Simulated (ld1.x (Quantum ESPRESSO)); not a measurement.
**Pseudopotential generation for carbon: ultrasoft, revPBE**

Task: generate the file, and judge it by its errors in other configurations, its logarithmic derivatives, its ghosts and its cutoff.

Method: ld1.x (Quantum ESPRESSO) 7.5, revPBE, non-relativistic.

## Step 1: The atom and the settings

The settings as typed:

```
element                 : carbon (C, Z = 6)
type                    : ultrasoft
frozen core             : [He]
valence charge          : 4
reference configuration : 2s2 2p2
partial waves           : 2s (bound): rcut 1.30, rcutus 1.40 bohr; 2s channel at 3.6 Ry: rcut 1.30, rcutus 1.40 bohr; 2p (bound): rcut 2.60, rcutus 2.75 bohr; 2p channel at 1.6 Ry: rcut 2.60, rcutus 2.75 bohr
local potential         : all-electron potential smoothed inside 2.45 bohr (lloc = -2)
core correction         : not asked for
augmentation charge     : PSQ, radius 1.10 bohr
```

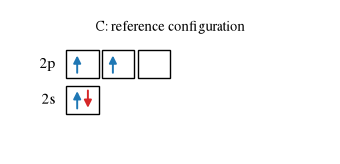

The outer shells as boxes. The arrows follow Hund's rule for the drawing; the calculation itself is spin-unpolarised.

The nodes and maxima of the atom's own shells, from an earlier all-electron run, set the scale for the radii.

All-electron outer shells of the reference configuration (revPBE, non-relativistic, ld1.x):

```json
{"shell": "1s", "level (eV)": "-273.51", "outermost node (bohr)": "–", "outermost maximum (bohr)": "0.17"}
{"shell": "2s", "level (eV)": "-13.77", "outermost node (bohr)": "0.38", "outermost maximum (bohr)": "1.22"}
{"shell": "2p", "level (eV)": "-5.24", "outermost node (bohr)": "–", "outermost maximum (bohr)": "1.22"}
```

## Step 2: Generating the potential

Input file C.in:

```
 &input
   title='C', zed=6., rel=0, dft='REVPBE', iswitch=3,
   config='[He] 2s2 2p2',
   nld=2, rlderiv=3.00, eminld=-3.0, emaxld=5.0, deld=0.02
 /
 &inputp
   pseudotype=3, tm=.true., lloc=-2, rcloc=2.45,
   nlcc=.false.,
   which_augfun='PSQ', rmatch_augfun=1.10,
   file_pseudopw='C.UPF', file_wfcaegen='ae.wfc', file_wfcncgen='nc.wfc', file_beta='beta', file_chi='chi', file_wfcusgen='us.wfc'
 /
4
2S  1  0   2.00   0.00  1.30  1.40  0.0
2S  1  0   0.00   3.60  1.30  1.40  0.0
2P  2  1   2.00   0.00  2.60  2.75  0.0
2P  2  1   0.00   1.60  2.60  2.75  0.0
 &test
   configts(1)='2s2 2p2'
 /
```

Started as:

```sh
$ ld1.x < C.in > C.out
```

What the program wrote to C.out (without the banner and most projector matrices):

```text
     Program LD1 v.7.5
     --------------------------- All-electron run ----------------------------

     C

     atomic number is  6.00
     dft =REVPBE   lsd =0 sic =0 latt =0  beta=0.20 tr2=1.0E-14
     Exchange-correlation= REVPBE
                           (   1   4   4   4   0   0   0)
     mesh =1073 r(mesh) = 100.30751 a.u. xmin = -7.00 dx = 0.01250
     1 Ry =  13.60569312 eV

     n l     nl                  e(Ry)          e(Ha)          e(eV)
     1 0     1S 1( 2.00)       -20.1024       -10.0512      -273.5073
     2 0     2S 1( 2.00)        -1.0121        -0.5061       -13.7707
     2 1     2P 1( 2.00)        -0.3852        -0.1926        -5.2411

     final scf error:  8.2E-15 reached in  34 iterations

     Etot =     -75.592820 Ry,     -37.796410 Ha,   -1028.492707 eV

     Ekin =      75.329090 Ry,      37.664545 Ha,    1024.904488 eV
     Encl =    -176.046720 Ry,     -88.023360 Ha,   -2395.237643 eV
     Eh   =      35.377775 Ry,      17.688887 Ha,     481.339149 eV
     Exc  =     -10.252965 Ry,      -5.126483 Ha,    -139.498702 eV

     normalization and overlap integrals

     s(1S/1S) =  1.000000  <r> =   0.2704  <r2> =    0.0991  r(max) =   0.1730
     s(2S/2S) =  1.000000  <r> =   1.5698  <r2> =    2.9818  r(max) =   1.2162
     s(2P/2P) =  1.000000  <r> =   1.8036  <r2> =    4.2794  r(max) =   1.2162

     ------------------------ End of All-electron run ------------------------

     --------------------- Generating US pseudopotential ---------------------

      Generating local potential from pseudized AE potential:
      Matching radius rcloc =   2.4500
      Enforcing V''(0)=0 (lloc=-2)

      Local pseudo, rcloc= 2.480 Estimated cut-off energy=     5.09 Ry
      Wfc-us  2S rcutus= 1.395  Estimated cut-off energy=    23.52 Ry
      Wfc-us  2S rcutus= 1.395  Estimated cut-off energy=    40.51 Ry
      Wfc-us  2P rcutus= 2.741  Estimated cut-off energy=    10.73 Ry
      Wfc-us  2P rcutus= 2.741  Estimated cut-off energy=     9.81 Ry

     Q pseudized with Bessel functions
     Expected ecutrho=     201.7634 due to l1=  1   l2=  1

     ------------------- End of pseudopotential generation -------------------

     [... the all-electron block is printed once more ...]


     Computing logarithmic derivative in   3.01021
     Computing logarithmic derivative in   3.01021
     Computing the partial wave expansion
     R is outside the sphere for l=    0 j= 0.00
     R is outside the sphere for l=    0 j= 0.00
     R is outside the sphere for l=    1 j= 0.00
     R is outside the sphere for l=    1 j= 0.00

     ---------------------- Testing the pseudopotential ----------------------

     C

     atomic number is  6.00   valence charge is  4.00
     dft =REVPBE   lsd =0 sic =0 latt =0  beta=0.20 tr2=1.0E-14
     mesh =1073 r(mesh) = 100.30751 xmin = -7.00 dx = 0.01250

     n l     nl             e AE (Ry)        e PS (Ry)    De AE-PS (Ry)
     1 0     2S   1( 2.00)       -1.01213       -1.01213        0.00000
     2 1     2P   1( 2.00)       -0.38522       -0.38522        0.00000

     eps = 7.5E-19  iter =  1

     Etot =     -75.592820 Ry,     -37.796410 Ha,   -1028.492707 eV
     Etotps =   -10.734425 Ry,      -5.367213 Ha,    -146.049299 eV

     Ekin =       3.573111 Ry,       1.786556 Ha,      48.614653 eV
     Encl =     -18.266963 Ry,      -9.133481 Ha,    -248.534692 eV
     Ehrt =       8.749853 Ry,       4.374927 Ha,     119.047819 eV
     Ecxc =      -2.846415 Ry,      -1.423207 Ha,     -38.727448 eV
     Epseu=      -1.944012 Ry,      -0.972006 Ha,     -26.449630 eV

     ---------------------- End of pseudopotential test ----------------------
```

Wall time 0.95 s (1 thread, shared host). (Generation and the later configuration tests together.)

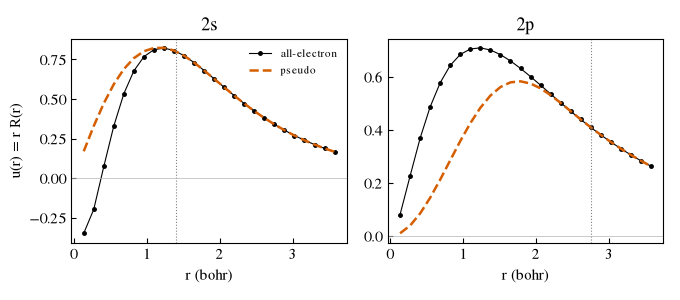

All-electron and pseudo partial waves (2s, 2p), with the matching radii dotted. The curves join 26 sampled radii.

## Step 3: Transferability test

Input file C.test.in:

```
 &input
   title='C', zed=6., rel=0, dft='REVPBE', iswitch=2,
   config='[He] 2s2 2p2'
 /
 &test
   file_pseudo='C.UPF', nconf=8,
   configts(1)='2s2 2p2',
   configts(2)='2s2 2p1',
   configts(3)='2s2 2p0',
   configts(4)='2s1 2p0',
   configts(5)='2s1 2p3',
   configts(6)='2s2 2p1.5',
   configts(7)='2s0 2p4',
   configts(8)='2s2 2p2.3'
 /
```

Started as:

```sh
$ ld1.x < C.test.in > C.test.out
```

C.test.out, the pseudopotential blocks, each with the warnings that came before it:

```text
     ---------------------- Testing the pseudopotential ----------------------

     C

     atomic number is  6.00   valence charge is  4.00
     dft =REVPBE   lsd =0 sic =0 latt =0  beta=0.20 tr2=1.0E-14
     mesh =1073 r(mesh) = 100.30751 xmin = -7.00 dx = 0.01250

     n l     nl             e AE (Ry)        e PS (Ry)    De AE-PS (Ry)
     1 0     2S   1( 2.00)       -1.01213       -1.01213       -0.00000
     2 1     2P   1( 2.00)       -0.38522       -0.38522       -0.00000

     eps = 9.8E-18  iter =  1

     Etot =     -75.592820 Ry,     -37.796410 Ha,   -1028.492707 eV
     Etotps =   -10.734425 Ry,      -5.367213 Ha,    -146.049299 eV

     Ekin =       3.573111 Ry,       1.786556 Ha,      48.614653 eV
     Encl =     -18.266963 Ry,      -9.133481 Ha,    -248.534692 eV
     Ehrt =       8.749853 Ry,       4.374927 Ha,     119.047819 eV
     Ecxc =      -2.846415 Ry,      -1.423207 Ha,     -38.727448 eV
     Epseu=      -1.944012 Ry,      -0.972006 Ha,     -26.449630 eV

     ---------------------- End of pseudopotential test ----------------------

     ---------------------- Testing the pseudopotential ----------------------

     C

     [...]
     n l     nl             e AE (Ry)        e PS (Ry)    De AE-PS (Ry)
     1 0     2S   1( 2.00)       -1.89483       -1.89488        0.00005
     2 1     2P   1( 1.00)       -1.24556       -1.24508       -0.00048

     eps = 1.2E-15  iter = 12

     Etot =     -74.798137 Ry,     -37.399069 Ha,   -1017.680503 eV
     Etotps =    -9.939649 Ry,      -4.969825 Ha,    -135.235817 eV
     dEtot_ae =       0.794682 Ry
     dEtot_ps =       0.794776 Ry,   Delta E=      -0.000094 Ry

     [...]
     ---------------------- End of pseudopotential test ----------------------

     ---------------------- Testing the pseudopotential ----------------------

     C

     [...]
     n l     nl             e AE (Ry)        e PS (Ry)    De AE-PS (Ry)
     1 0     2S   1( 2.00)       -2.96840       -2.96236       -0.00604  !
     2 1     2P   1( 0.00)       -2.32721       -2.31526       -0.01196  !

     eps = 1.6E-15  iter = 12

     Etot =     -73.028290 Ry,     -36.514145 Ha,    -993.600502 eV
     Etotps =    -8.174081 Ry,      -4.087041 Ha,    -111.214039 eV
     dEtot_ae =       2.564530 Ry
     dEtot_ps =       2.560344 Ry,   Delta E=       0.004185 Ry

     [...]
     ---------------------- End of pseudopotential test ----------------------

     Warning: n=2, l=1 expected 0 nodes, found 1
     ---------------------- Testing the pseudopotential ----------------------

     C

     [...]
     n l     nl             e AE (Ry)        e PS (Ry)    De AE-PS (Ry)
     1 0     2S   1( 1.00)       -4.12145       -4.10946       -0.01199  !
     2 1     2P   1( 0.00)       -3.52464       -3.48394       -0.04069  !

     eps = 2.6E-15  iter = 30

     Etot =     -69.486377 Ry,     -34.743188 Ha,    -945.410321 eV
     Etotps =    -4.640812 Ry,      -2.320406 Ha,     -63.141470 eV
     dEtot_ae =       6.106443 Ry
     dEtot_ps =       6.093613 Ry,   Delta E=       0.012830 Ry

     [...]
     ---------------------- End of pseudopotential test ----------------------

     ---------------------- Testing the pseudopotential ----------------------

     C

     [...]
     n l     nl             e AE (Ry)        e PS (Ry)    De AE-PS (Ry)
     1 0     2S   1( 1.00)       -1.04543       -1.04560        0.00017
     2 1     2P   1( 3.00)       -0.41732       -0.41748        0.00016

     eps = 3.8E-15  iter =  9

     Etot =     -74.965223 Ry,     -37.482611 Ha,   -1019.953818 eV
     Etotps =   -10.106834 Ry,      -5.053417 Ha,    -137.510484 eV
     dEtot_ae =       0.627597 Ry
     dEtot_ps =       0.627591 Ry,   Delta E=       0.000005 Ry

     [...]
     ---------------------- End of pseudopotential test ----------------------

     ---------------------- Testing the pseudopotential ----------------------

     C

     [...]
     n l     nl             e AE (Ry)        e PS (Ry)    De AE-PS (Ry)
     1 0     2S   1( 2.00)       -1.42574       -1.42611        0.00037
     2 1     2P   1( 1.50)       -0.78437       -0.78462        0.00025

     eps = 6.9E-15  iter = 10

     Etot =     -75.303216 Ry,     -37.651608 Ha,   -1024.552442 eV
     Etotps =   -10.444727 Ry,      -5.222364 Ha,    -142.107751 eV
     dEtot_ae =       0.289604 Ry
     dEtot_ps =       0.289698 Ry,   Delta E=      -0.000094 Ry

     [...]
     ---------------------- End of pseudopotential test ----------------------

     ---------------------- Testing the pseudopotential ----------------------

     C

     [...]
     n l     nl             e AE (Ry)        e PS (Ry)    De AE-PS (Ry)
     1 0     2S   1( 0.00)       -1.07450       -1.07473        0.00023
     2 1     2P   1( 4.00)       -0.44588       -0.44622        0.00034

     eps = 6.2E-15  iter =  6

     Etot =     -74.336798 Ry,     -37.168399 Ha,   -1011.403665 eV
     Etotps =    -9.478448 Ry,      -4.739224 Ha,    -128.960857 eV
     dEtot_ae =       1.256021 Ry
     dEtot_ps =       1.255977 Ry,   Delta E=       0.000044 Ry

     [...]
     ---------------------- End of pseudopotential test ----------------------

     ---------------------- Testing the pseudopotential ----------------------

     C

     [...]
     n l     nl             e AE (Ry)        e PS (Ry)    De AE-PS (Ry)
     1 0     2S   1( 2.00)       -0.79693       -0.79654       -0.00039
     2 1     2P   1( 2.30)       -0.18094       -0.18058       -0.00036

     eps = 7.6E-16  iter = 10

     Etot =     -75.677000 Ry,     -37.838500 Ha,   -1029.638035 eV
     Etotps =   -10.818554 Ry,      -5.409277 Ha,    -147.193922 eV
     dEtot_ae =      -0.084180 Ry
     dEtot_ps =      -0.084128 Ry,   Delta E=      -0.000052 Ry

     [...]
     ---------------------- End of pseudopotential test ----------------------
```

Excitation and ionisation energies from 2s2 2p2, with the error of the potential. A star marks tests that logged a warning.

| valence configuration | charge | ΔE all-electron (eV) | error AE − PS (meV) |
| --- | --- | --- | --- |
| 2s2 2p1 | +1 | 10.812 | -1.3 |
| 2s2 2p0 | +2 | 34.892 | +57 |
| 2s1 2p0 * | +3 | 83.082 | +175 |
| 2s1 2p3 | 0 | 8.539 | +0.1 |
| 2s2 2p1.5 | +0.5 | 3.940 | -1.3 |
| 2s0 2p4 | 0 | 17.089 | +0.6 |
| 2s2 2p2.3 | -0.3 | -1.145 | -0.7 |

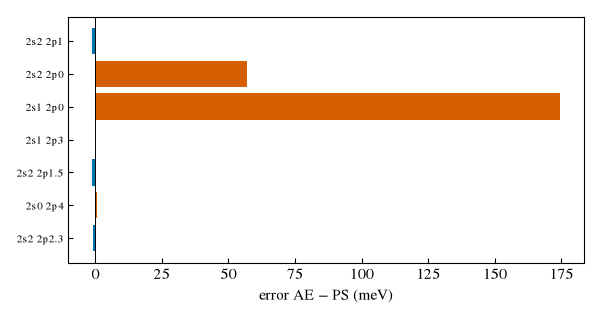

Error of the potential in each test configuration.

## Step 4: Does it scatter like the atom?

Taken from the files of the generation run. The phase is arctan(r·u′/u) with u = r·R, unwrapped, with energies in Ry. A pole is an energy at which the radial function vanishes at the test radius. The pseudo phase is shifted by a multiple of π to meet the all-electron one at the reference energy. Levels narrower than the energy grid can be missing from the poles. Left out: s, where the overlap operator is not positive , so their phases aren't trusted. The last column is the largest difference on the grid between −1 and +1 Ry.

| channel | radius (bohr) | reference (Ry) | poles AE | poles PS | window around the reference with phases within 0.05 rad (Ry) | largest difference near zero (rad) |
| --- | --- | --- | --- | --- | --- | --- |
| p | 3.01 | -0.39 | -0.16, 3.27 | -0.16, 3.47 | below 4.2 | 0.010 |

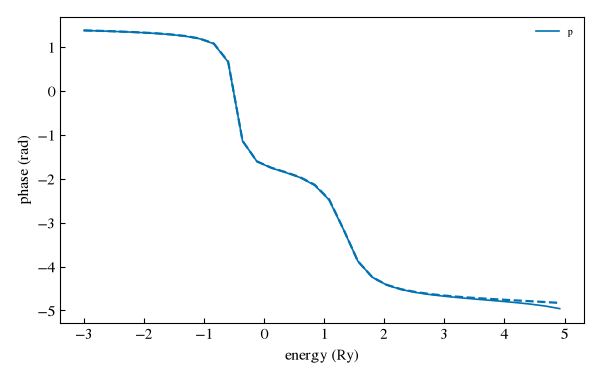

All-electron (solid) and pseudo (dashed) phases against energy.

## Step 5: Cutoff and ghost test in a Bessel basis

This step uses the generator's waves and projectors in a separate script. Basis: spherical Bessel functions vanishing at 20 bohr, q² up to the cutoff; potential fixed at the reference.

No cutoffs are read. The overlap operator is not positive in s (lowest eigenvalue -1.188), so the test is not defined there. The ghost test is not conclusive.

## Step 6: Results

```
                                                quantity                                               value
                                                 cutoffs                                      not determined
                                            bound ghosts                                      not determined
                            largest test error (AE − PS)  +175 meV, for 2s1 2p0 (this test logged a warning)
largest phase difference near zero energy, channels read                                           0.010 rad
         lowest eigenvalue of the overlap (Bessel basis)                                          -1.188 (s)
               density cutoff estimated by the generator                                              202 Ry
```

In words: The overlap operator is not positive definite in s, so a plane-wave run would break down once the basis is large enough. By total energies transferability is fair for so large an energy: the largest error is 175 meV on 83.1 eV, for 2s1 2p0. That test lies far up in energy; among those under 40 eV, nearer to bonding, the largest error is 57 meV. No cutoffs are read. Ghosts could not be judged. Near zero energy the phases of the channels with partial waves that could be evaluated agree within 0.010 rad. These are tests on the free atom; a crystal test is still owed.
